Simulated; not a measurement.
**LiAuS2 (NaFeO2 type): one cell, many starting occupations (series 2)**

Task: map the metastable states of LiAuS2 (NaFeO2 type) by varying the start. Cell and atoms stay fixed. The cell was built by placing the elements on the sites of a structure type; the runs don't test whether it is the stable form.

Program: an electronic-structure code. Level of theory: DFT LDA+U (U_eff = 1 eV on Au d, around-mean-field double counting), plane waves, PAW, no spin–orbit coupling unless a run says so. These are calculated values, not measurements.

**1. The starting structure**

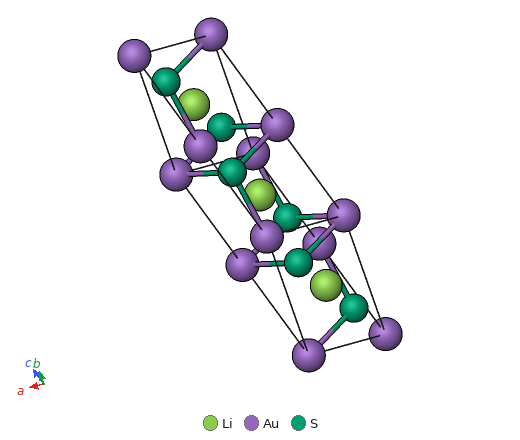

Start, viewed slightly off an axis; lithium green, gold purple, sulfur teal. Atoms on the faces are drawn again on the opposite ones.

As a file:

```
Li Au S
1.0
     1.90837    1.10180    6.92812
    -1.90837   -1.10180   13.85624
     0.00000   -4.40720   13.85624
Li Au S
2 2 4
Cartesian
  0.0000 0.0000 10.3922
  0.0000 -2.2036 17.3203
  0.0000 0.0000 0.0000
  0.0000 -2.2036 6.9281
  0.0000 0.0000 5.5432
  0.0000 0.0000 15.2412
  0.0000 -2.2036 12.4713
  0.0000 -2.2036 22.1693
```

Magnetic order typed: antiferromagnetic, doubled cell 0 1/2 1/2.

The runs: random orbitals: single harmonics, second filling; random orbitals: fully mixed, first filling; random orbitals: single harmonics, first filling; random orbitals: fully mixed, one electron more; random orbitals: drawn by pairs, first filling.

An earlier series on this cell reached its lowest free state from «natural orbitals of the symmetric run, filled by rank», perhaps among other starts (it ended without moments).

**2. Random orbitals: single harmonics, second filling**

Contents of input.yaml:

```yaml
crystal:
  lattice:
    - [1.90837258, 1.10179942, 6.9281207]
    - [-1.90837258, -1.10179943, 13.8562414]
    - [0.0, -4.4071977, 13.8562414]
  atoms:
    - { symbol: Li, position: [0.5, 0.5, 0.0] }
    - { symbol: Au, position: [0.0, 0.0, 0.0], spin: 0.3 }
    - { symbol: S, position: [0.2667, 0.2667, 0.0] }
    - { symbol: S, position: [0.7333, 0.7333, 0.0] }
    - { symbol: Li, position: [0.5, 0.5, 0.5] }
    - { symbol: Au, position: [0.0, 0.0, 0.5], spin: -0.3 }
    - { symbol: S, position: [0.2667, 0.2667, 0.5] }
    - { symbol: S, position: [0.7333, 0.7333, 0.5] }
basis:
  ecutwfc: 420
  ecutrho_ratio: 4
kpoints:
  mp_grid: { grid: [6, 6, 6] }
hamiltonian:
  xc: lda
  hubbard:
    sites:
      - { site: 1, l: d, u_eff: 1.0, starting_ns: [{ spin: up, occupation_matrix: s1up }, { spin: down, occupation_matrix: s1down }] }
      - { site: 5, l: d, u_eff: 1.0, starting_ns: [{ spin: up, occupation_matrix: s5up }, { spin: down, occupation_matrix: s5down }] }
    double_counting: amf
    occupation_matrices:
      s1up:
        matrix:
          - [0.97, 0.0, 0.0, 0.0, 0.0]
          - [0.0, 0.97, 0.0, 0.0, 0.0]
          - [0.0, 0.0, 0.97, 0.0, 0.0]
          - [0.0, 0.0, 0.0, 0.97, 0.0]
          - [0.0, 0.0, 0.0, 0.0, 0.02]
      s1down:
        matrix:
          - [0.97, 0.0, 0.0, 0.0, 0.0]
          - [0.0, 0.97, 0.0, 0.0, 0.0]
          - [0.0, 0.0, 0.97, 0.0, 0.0]
          - [0.0, 0.0, 0.0, 0.97, 0.0]
          - [0.0, 0.0, 0.0, 0.0, 0.02]
      s5up:
        matrix:
          - [0.97, 0.0, 0.0, 0.0, 0.0]
          - [0.0, 0.97, 0.0, 0.0, 0.0]
          - [0.0, 0.0, 0.97, 0.0, 0.0]
          - [0.0, 0.0, 0.0, 0.97, 0.0]
          - [0.0, 0.0, 0.0, 0.0, 0.02]
      s5down:
        matrix:
          - [0.97, 0.0, 0.0, 0.0, 0.0]
          - [0.0, 0.97, 0.0, 0.0, 0.0]
          - [0.0, 0.0, 0.97, 0.0, 0.0]
          - [0.0, 0.0, 0.0, 0.02, 0.0]
          - [0.0, 0.0, 0.0, 0.0, 0.97]
    ns_hold: until_converged
scf:
  occupations: { method: gaussian, width: 0.05 }
  lower_state_search: "off"
  max_iter: 150
output:
  forces: true
  stress: true
  eigenvalues: true
  populations: true
  hubbard: { sites: [{ site: 1, l: d }, { site: 5, l: d }] }
magnetization:
  spin_polarized: true
```

The typed matrices put 0.97 on the chosen orbitals and 0.02 on the others, and are held until the SCF converges, then released.

The run is started by

```console
$ dft run input.yaml --threads 4 --pin off --max-ram 6144MiB --backend cpu --events-out ev --progress --plain --runs-dir out
```

The program printed, shortened:

```text
Warning: crystal.symmetry: narrowed to the stabiliser of the occupation matrices — unitary ops 4 → 2, anti-unitary 4 → 0; lowered by the specified shells (site 1, l: d), (site 5, l: d); largest admitted image defect 4.4e-16, smallest excluded 7.1e-1 — at a splitting's scale: the group the [...]
Warning: RAYON_NUM_THREADS=4 ignored (pool sized by the plan → 4); use --threads N
Li: projections on atomic orbitals take those of the free atom 1s2 2s1, of charge +0.00 (hamiltonian.pseudopotentials.projection_atoms); the dataset's partial waves leave at most 8.9e-11 of an orbital's norm unspanned inside its sphere
Au: projections on atomic orbitals take those of the free atom [Kr 4d10 4f14] 5s2 5p6 5d10 6s1, of charge +0.00 (hamiltonian.pseudopotentials.projection_atoms); the dataset's partial waves leave at most 9.9e-5 of an orbital's norm unspanned inside its sphere
S: projections on atomic orbitals take those of the free atom [Ne] 3s2 3p4, of charge +0.00 (hamiltonian.pseudopotentials.projection_atoms); the dataset's partial waves leave at most 1.6e-7 of an orbital's norm unspanned inside its sphere
[...]
Pseudopotentials: kind: paw
Pseudopotential: Li, paw, valence charge 3, recommended cutoff 420 eV (normal), Li.paw
Pseudopotential: Au, paw, valence charge 19, recommended cutoff 420 eV (normal), Au.paw
Pseudopotential: S, paw, valence charge 6, recommended cutoff 420 eV (normal), S.paw
Functional definition: SPW92
[...]
Crystal: 8 atoms, lattice volume = 174.808 Å³
Basis set: ecut = 420 eV, 3409 PW (Γ)
Bands: 43, of which v1, the nominal top of the filled ones, is band 34 counted from 1 (33 counted from 0)
Symmetry: 2 space group operations
k-points: 112 of 216
[...]
Starting moments: Σ|m| = 0.6 μB on 2 of 8 sites
[...]
WARN: the starting moments were not kept: the SCF closed with an absolute magnetisation of 1.5e-5 μB, where they sum to 0.6 μB in size (2 sites). That is at most 0.1 of that sum. Measured as dr2_m measures the in/out step, that magnetisation stands 2.4e-11 eV from none, at or under the [...]
WARN: hamiltonian.hubbard: on 4 of 4 specified blocks the occupation matrix of this SCF's result fails the test of the specified filling. At site 1 ↑ (sites count from 0 in the list of atoms of the cell that this SCF solves) the least filled combination of the orbitals specified full has [...]
     2      S      6.5547     0.0000
     3      S      6.5547     0.0000
     4     Li      2.4076    -0.0000
     5     Au     18.2275     0.0000
     6      S      6.5547     0.0000
     7      S      6.5547     0.0000
  spilling = 0.007515 (of n_electrons = 68.000000)
--- Occupation matrices: 2 shells (run DFT+U table (all-electron-ortho-atomic); ε = 1.86e-4) ---
  Au1 d_5D: site group D3d (-3m); on the run's cell C2h (2/m)
  Au1 d_5D up     Tr n = 4.7119  λ = 0.865 0.871 0.991 0.992 0.993  [xz 0.48 (Eg 1.00) Eg(1.00)/Ag(1.00) | yz 0.48 (Eg 1.00) Eg(1.00)/Bg(1.00) | xy 0.48 (T2g 1.00) Eg(1.00)/Ag(1.00) | x2-y2 0.48 (T2g 1.00) Eg(1.00)/Bg(1.00) | z2 1.00 (T2g 1.00) A1g(1.00)/Ag(1.00)]
  Au1 d_5D dn     Tr n = 4.7119  λ = 0.865 0.871 0.991 0.992 0.993  [xz 0.48 (Eg 1.00) Eg(1.00)/Ag(1.00) | yz 0.48 (Eg 1.00) Eg(1.00)/Bg(1.00) | xy 0.48 (T2g 1.00) Eg(1.00)/Ag(1.00) | x2-y2 0.48 (T2g 1.00) Eg(1.00)/Bg(1.00) | z2 1.00 (T2g 1.00) A1g(1.00)/Ag(1.00)]
  specified occupation → Au1 d_5D up: matrix, ‖Δ‖_F = 0.9380, Tr Δ = -0.8119, displaced = 0.5683, d_λ = 0.8520; orbital distance = 1.2098
  specified occupation → Au1 d_5D dn: matrix, ‖Δ‖_F = 0.9380, Tr Δ = -0.8119, displaced = 0.5683, d_λ = 0.8520; orbital distance = 1.2098
  Au5 d_5D: site group D3d (-3m); on the run's cell C2h (2/m)
  Au5 d_5D up     Tr n = 4.7119  λ = 0.865 0.871 0.991 0.992 0.993  [xz 0.48 (Eg 1.00) Eg(1.00)/Ag(1.00) | yz 0.48 (Eg 1.00) Eg(1.00)/Bg(1.00) | xy 0.48 (T2g 1.00) Eg(1.00)/Ag(1.00) | x2-y2 0.48 (T2g 1.00) Eg(1.00)/Bg(1.00) | z2 1.00 (T2g 1.00) A1g(1.00)/Ag(1.00)]
  Au5 d_5D dn     Tr n = 4.7119  λ = 0.865 0.871 0.991 0.992 0.993  [xz 0.48 (Eg 1.00) Eg(1.00)/Ag(1.00) | yz 0.48 (Eg 1.00) Eg(1.00)/Bg(1.00) | xy 0.48 (T2g 1.00) Eg(1.00)/Ag(1.00) | x2-y2 0.48 (T2g 1.00) Eg(1.00)/Bg(1.00) | z2 1.00 (T2g 1.00) A1g(1.00)/Ag(1.00)]
  specified occupation → Au5 d_5D up: matrix, ‖Δ‖_F = 0.9380, Tr Δ = -0.8119, displaced = 0.5683, d_λ = 0.8520; orbital distance = 1.2098
  specified occupation → Au5 d_5D dn: matrix, ‖Δ‖_F = 0.9387, Tr Δ = -0.8119, displaced = 0.5686, d_λ = 0.8520; orbital distance = 1.3495
  Tr n, λ and their labels are of the run-group-symmetrised matrices; stabiliser: 16 of 16 elements of G0×{1,Θ} (closed), max defect 3.8e-6 at τ = 3.9e-5
```

Wall time 45 s (4 threads of Intel Xeon 6975P-C (Granite Rapids), shared host); peak memory 1.9 GiB.

End state: no gap, pressure -9.8 GPa, no moment over 0.05 μB in any sphere, largest force component 0.38 eV/Å, 2 symmetry operations imposed. The program reports that the typed filling wasn't kept.

How the shells are filled (orbitals counted by the eigenvalues of the occupation matrices):

```tsv
shell	channel	electrons	over 0.8	0.2 to 0.8	under 0.2
Au 5d (atom 2)	up	4.71	5	0	0
Au 5d (atom 2)	down	4.71	5	0	0
```

**3. Random orbitals: fully mixed, first filling**

Contents of input.yaml:

```yaml
crystal:
  lattice:
    - [1.90837258, 1.10179942, 6.9281207]
    - [-1.90837258, -1.10179943, 13.8562414]
    - [0.0, -4.4071977, 13.8562414]
  atoms:
    - { symbol: Li, position: [0.5, 0.5, 0.0] }
    - { symbol: Au, position: [0.0, 0.0, 0.0], spin: 2.0 }
    - { symbol: S, position: [0.2667, 0.2667, 0.0] }
    - { symbol: S, position: [0.7333, 0.7333, 0.0] }
    - { symbol: Li, position: [0.5, 0.5, 0.5] }
    - { symbol: Au, position: [0.0, 0.0, 0.5], spin: -2.0 }
    - { symbol: S, position: [0.2667, 0.2667, 0.5] }
    - { symbol: S, position: [0.7333, 0.7333, 0.5] }
basis:
  ecutwfc: 420
  ecutrho_ratio: 4
kpoints:
  mp_grid: { grid: [6, 6, 6] }
hamiltonian:
  xc: lda
  hubbard:
    sites:
      - { site: 1, l: d, u_eff: 1.0, starting_ns: [{ spin: up, occupation_matrix: s1up }, { spin: down, occupation_matrix: s1down }] }
      - { site: 5, l: d, u_eff: 1.0, starting_ns: [{ spin: up, occupation_matrix: s5up }, { spin: down, occupation_matrix: s5down }] }
    double_counting: amf
    occupation_matrices:
      s1up:
        matrix:
          - [0.97, 0.0, 0.0, 0.0, 0.0]
          - [0.0, 0.97, 0.0, 0.0, 0.0]
          - [0.0, 0.0, 0.97, 0.0, 0.0]
          - [0.0, 0.0, 0.0, 0.97, 0.0]
          - [0.0, 0.0, 0.0, 0.0, 0.97]
      s1down:
        matrix:
          - [0.17779, -0.21774, -0.04258, -0.2547, -0.10443]
          - [-0.21774, 0.37514, -0.07742, 0.39656, -0.02433]
          - [-0.04258, -0.07742, 0.95964, 0.04362, -0.00508]
          - [-0.2547, 0.39656, 0.04362, 0.48123, -0.03739]
          - [-0.10443, -0.02433, -0.00508, -0.03739, 0.9562]
      s5up:
        matrix:
          - [0.17779, -0.21774, -0.04258, -0.2547, -0.10443]
          - [-0.21774, 0.37514, -0.07742, 0.39656, -0.02433]
          - [-0.04258, -0.07742, 0.95964, 0.04362, -0.00508]
          - [-0.2547, 0.39656, 0.04362, 0.48123, -0.03739]
          - [-0.10443, -0.02433, -0.00508, -0.03739, 0.9562]
      s5down:
        matrix:
          - [0.97, 0.0, 0.0, 0.0, 0.0]
          - [0.0, 0.97, 0.0, 0.0, 0.0]
          - [0.0, 0.0, 0.97, 0.0, 0.0]
          - [0.0, 0.0, 0.0, 0.97, 0.0]
          - [0.0, 0.0, 0.0, 0.0, 0.97]
    ns_hold: { iters: 12 }
scf:
  occupations: { method: gaussian, width: 0.05 }
  lower_state_search: "off"
  max_iter: 150
output:
  forces: true
  stress: true
  eigenvalues: true
  populations: true
  hubbard: { sites: [{ site: 1, l: d }, { site: 5, l: d }] }
magnetization:
  spin_polarized: true
```

The typed matrices put 0.97 on the chosen orbitals and 0.02 on the others, and are held for 12 cycles.

The run is started by

```console
$ dft run input.yaml --threads 4 --pin off --max-ram 6144MiB --backend cpu --events-out ev --progress --plain --runs-dir out
```

The program printed, shortened:

```text
Warning: crystal.symmetry: narrowed to the stabiliser of the occupation matrices — unitary ops 4 → 2, anti-unitary 4 → 2; lowered by the specified shells (site 1, l: d), (site 5, l: d); largest admitted image defect 4.4e-16, smallest excluded 5.3e-1 — at a splitting's scale: the group the [...]
Warning: RAYON_NUM_THREADS=4 ignored (pool sized by the plan → 4); use --threads N
Li: projections on atomic orbitals take those of the free atom 1s2 2s1, of charge +0.00 (hamiltonian.pseudopotentials.projection_atoms); the dataset's partial waves leave at most 8.9e-11 of an orbital's norm unspanned inside its sphere
Au: projections on atomic orbitals take those of the free atom [Kr 4d10 4f14] 5s2 5p6 5d10 6s1, of charge +0.00 (hamiltonian.pseudopotentials.projection_atoms); the dataset's partial waves leave at most 9.9e-5 of an orbital's norm unspanned inside its sphere
S: projections on atomic orbitals take those of the free atom [Ne] 3s2 3p4, of charge +0.00 (hamiltonian.pseudopotentials.projection_atoms); the dataset's partial waves leave at most 1.6e-7 of an orbital's norm unspanned inside its sphere
[...]
[... 3 set-up lines as earlier in the session ...]
[...]
WARN: the starting moments were not kept: the SCF closed with an absolute magnetisation of 5.3e-6 μB, where they sum to 4 μB in size (2 sites). That is at most 0.1 of that sum. Measured as dr2_m measures the in/out step, that magnetisation stands 2.2e-12 eV from none, at or under the [...]
WARN: hamiltonian.hubbard: on 2 of 4 specified blocks the occupation matrix of this SCF's result fails the test of the specified filling. At site 1 ↓ (sites count from 0 in the list of atoms of the cell that this SCF solves) the least filled combination of the orbitals specified full has [...]
  Au1 d_5D dn     Tr n = 4.7119  λ = 0.865 0.871 0.991 0.992 0.993  [xz 0.48 (Eg 1.00) Eg(1.00)/Ag(1.00) | yz 0.48 (Eg 1.00) Eg(1.00)/Bg(1.00) | xy 0.48 (T2g 1.00) Eg(1.00)/Ag(1.00) | x2-y2 0.48 (T2g 1.00) Eg(1.00)/Bg(1.00) | z2 1.00 (T2g 1.00) A1g(1.00)/Ag(1.00)]
  specified occupation → Au1 d_5D up: matrix, ‖Δ‖_F = 0.1488, Tr Δ = +0.1381, displaced = 0.1344, d_λ = 0.1488; orbital distance = 0.0000
  specified occupation → Au1 d_5D dn: matrix, ‖Δ‖_F = 1.3277, Tr Δ = -1.7619, displaced = 1.0111, d_λ = 1.2002; orbital distance = 1.6617
  Au5 d_5D: site group D3d (-3m); on the run's cell C2h (2/m)
  Au5 d_5D up     Tr n = 4.7119  λ = 0.865 0.871 0.991 0.992 0.993  [xz 0.48 (Eg 1.00) Eg(1.00)/Ag(1.00) | yz 0.48 (Eg 1.00) Eg(1.00)/Bg(1.00) | xy 0.48 (T2g 1.00) Eg(1.00)/Ag(1.00) | x2-y2 0.48 (T2g 1.00) Eg(1.00)/Bg(1.00) | z2 1.00 (T2g 1.00) A1g(1.00)/Ag(1.00)]
  Au5 d_5D dn     Tr n = 4.7119  λ = 0.865 0.871 0.991 0.992 0.993  [xz 0.48 (Eg 1.00) Eg(1.00)/Ag(1.00) | yz 0.48 (Eg 1.00) Eg(1.00)/Bg(1.00) | xy 0.48 (T2g 1.00) Eg(1.00)/Ag(1.00) | x2-y2 0.48 (T2g 1.00) Eg(1.00)/Bg(1.00) | z2 1.00 (T2g 1.00) A1g(1.00)/Ag(1.00)]
  specified occupation → Au5 d_5D up: matrix, ‖Δ‖_F = 1.3277, Tr Δ = -1.7619, displaced = 1.0111, d_λ = 1.2002; orbital distance = 1.6617
  specified occupation → Au5 d_5D dn: matrix, ‖Δ‖_F = 0.1488, Tr Δ = +0.1381, displaced = 0.1344, d_λ = 0.1488; orbital distance = 0.0000
  Tr n, λ and their labels are of the run-group-symmetrised matrices; stabiliser: 16 of 16 elements of G0×{1,Θ} (closed), max defect 7.8e-7 at τ = 4.6e-5
```

Run time: 19 s. Hardware: 4 threads of Intel Xeon 6975P-C (Granite Rapids), shared host; peak memory 1.9 GiB.

End state: no gap, pressure -9.8 GPa, no moment over 0.05 μB in any sphere, largest force component 0.38 eV/Å, 2 symmetry operations imposed. The program reports that the typed filling wasn't kept.

The shells' filling, with natural orbitals sorted by occupation:

```tsv
shell	channel	electrons	over 0.8	0.2 to 0.8	under 0.2
Au 5d (atom 2)	up	4.71	5	0	0
Au 5d (atom 2)	down	4.71	5	0	0
```

**4. Random orbitals: single harmonics, first filling**

Changes to input.yaml since step 3:

```diff
@@ -36,14 +36,14 @@
         matrix:
-          - [0.17779, -0.21774, -0.04258, -0.2547, -0.10443]
-          - [-0.21774, 0.37514, -0.07742, 0.39656, -0.02433]
-          - [-0.04258, -0.07742, 0.95964, 0.04362, -0.00508]
-          - [-0.2547, 0.39656, 0.04362, 0.48123, -0.03739]
-          - [-0.10443, -0.02433, -0.00508, -0.03739, 0.9562]
+          - [0.02, 0.0, 0.0, 0.0, 0.0]
+          - [0.0, 0.97, 0.0, 0.0, 0.0]
+          - [0.0, 0.0, 0.97, 0.0, 0.0]
+          - [0.0, 0.0, 0.0, 0.02, 0.0]
+          - [0.0, 0.0, 0.0, 0.0, 0.97]
       s5up:
         matrix:
-          - [0.17779, -0.21774, -0.04258, -0.2547, -0.10443]
-          - [-0.21774, 0.37514, -0.07742, 0.39656, -0.02433]
-          - [-0.04258, -0.07742, 0.95964, 0.04362, -0.00508]
-          - [-0.2547, 0.39656, 0.04362, 0.48123, -0.03739]
-          - [-0.10443, -0.02433, -0.00508, -0.03739, 0.9562]
+          - [0.97, 0.0, 0.0, 0.0, 0.0]
+          - [0.0, 0.97, 0.0, 0.0, 0.0]
+          - [0.0, 0.0, 0.97, 0.0, 0.0]
+          - [0.0, 0.0, 0.0, 0.02, 0.0]
+          - [0.0, 0.0, 0.0, 0.0, 0.02]
       s5down:
@@ -55,3 +55,3 @@
           - [0.0, 0.0, 0.0, 0.0, 0.97]
-    ns_hold: { iters: 12 }
+    ns_hold: until_converged
 scf:
```

The typed matrices put 0.97 on the chosen orbitals and 0.02 on the others, and are held until the SCF converges, then released.

The run is started by

```console
$ dft run input.yaml --threads 4 --pin off --max-ram 6144MiB --backend cpu --events-out ev --progress --plain --runs-dir out
```

The program printed, shortened:

```text
Warning: crystal.symmetry: narrowed to the stabiliser of the occupation matrices — unitary ops 4 → 2, anti-unitary 4 → 0; lowered by the specified shells (site 1, l: d), (site 5, l: d); largest admitted image defect 4.4e-16, smallest excluded 7.1e-1 — at a splitting's scale: the group the [...]
Warning: RAYON_NUM_THREADS=4 ignored (pool sized by the plan → 4); use --threads N
Li: projections on atomic orbitals take those of the free atom 1s2 2s1, of charge +0.00 (hamiltonian.pseudopotentials.projection_atoms); the dataset's partial waves leave at most 8.9e-11 of an orbital's norm unspanned inside its sphere
Au: projections on atomic orbitals take those of the free atom [Kr 4d10 4f14] 5s2 5p6 5d10 6s1, of charge +0.00 (hamiltonian.pseudopotentials.projection_atoms); the dataset's partial waves leave at most 9.9e-5 of an orbital's norm unspanned inside its sphere
S: projections on atomic orbitals take those of the free atom [Ne] 3s2 3p4, of charge +0.00 (hamiltonian.pseudopotentials.projection_atoms); the dataset's partial waves leave at most 1.6e-7 of an orbital's norm unspanned inside its sphere
[...]
[... 3 set-up lines as earlier in the session ...]
[...]
WARN: the starting moments were not kept: the SCF closed with an absolute magnetisation of 6.7e-6 μB, where they sum to 4 μB in size (2 sites). That is at most 0.1 of that sum. Measured as dr2_m measures the in/out step, that magnetisation stands 3.9e-12 eV from none, at or under the [...]
WARN: hamiltonian.hubbard: on 2 of 4 specified blocks the occupation matrix of this SCF's result fails the test of the specified filling. At site 1 ↓ (sites count from 0 in the list of atoms of the cell that this SCF solves) the least filled combination of the orbitals specified full has [...]
  Au1 d_5D dn     Tr n = 4.7119  λ = 0.865 0.871 0.991 0.992 0.993  [xz 0.48 (Eg 1.00) Eg(1.00)/Ag(1.00) | yz 0.48 (Eg 1.00) Eg(1.00)/Bg(1.00) | xy 0.48 (T2g 1.00) Eg(1.00)/Ag(1.00) | x2-y2 0.48 (T2g 1.00) Eg(1.00)/Bg(1.00) | z2 1.00 (T2g 1.00) A1g(1.00)/Ag(1.00)]
  specified occupation → Au1 d_5D up: matrix, ‖Δ‖_F = 0.1488, Tr Δ = +0.1381, displaced = 0.1344, d_λ = 0.1488; orbital distance = 0.0000
  specified occupation → Au1 d_5D dn: matrix, ‖Δ‖_F = 1.3516, Tr Δ = -1.7619, displaced = 1.0436, d_λ = 1.2003; orbital distance = 1.8088
  Au5 d_5D: site group D3d (-3m); on the run's cell C2h (2/m)
  Au5 d_5D up     Tr n = 4.7119  λ = 0.865 0.871 0.991 0.992 0.993  [xz 0.48 (Eg 1.00) Eg(1.00)/Ag(1.00) | yz 0.48 (Eg 1.00) Eg(1.00)/Bg(1.00) | xy 0.48 (T2g 1.00) Eg(1.00)/Ag(1.00) | x2-y2 0.48 (T2g 1.00) Eg(1.00)/Bg(1.00) | z2 1.00 (T2g 1.00) A1g(1.00)/Ag(1.00)]
  Au5 d_5D dn     Tr n = 4.7119  λ = 0.865 0.871 0.991 0.992 0.993  [xz 0.48 (Eg 1.00) Eg(1.00)/Ag(1.00) | yz 0.48 (Eg 1.00) Eg(1.00)/Bg(1.00) | xy 0.48 (T2g 1.00) Eg(1.00)/Ag(1.00) | x2-y2 0.48 (T2g 1.00) Eg(1.00)/Bg(1.00) | z2 1.00 (T2g 1.00) A1g(1.00)/Ag(1.00)]
  specified occupation → Au5 d_5D up: matrix, ‖Δ‖_F = 1.3187, Tr Δ = -1.7619, displaced = 1.0025, d_λ = 1.2002; orbital distance = 1.5976
  specified occupation → Au5 d_5D dn: matrix, ‖Δ‖_F = 0.1488, Tr Δ = +0.1381, displaced = 0.1344, d_λ = 0.1488; orbital distance = 0.0000
  Tr n, λ and their labels are of the run-group-symmetrised matrices; stabiliser: 16 of 16 elements of G0×{1,Θ} (closed), max defect 1.3e-6 at τ = 1.7e-5
```

Run time: 39 s. Hardware: 4 threads of Intel Xeon 6975P-C (Granite Rapids), shared host; peak memory 2 GiB.

End state: no gap, pressure -9.8 GPa, no moment over 0.05 μB in any sphere, largest force component 0.38 eV/Å, 2 symmetry operations imposed. The program reports that the typed filling wasn't kept.

The shells' filling, with natural orbitals sorted by occupation:

```tsv
shell	channel	electrons	over 0.8	0.2 to 0.8	under 0.2
Au 5d (atom 2)	up	4.71	5	0	0
Au 5d (atom 2)	down	4.71	5	0	0
```

[end of part 1 of 2]
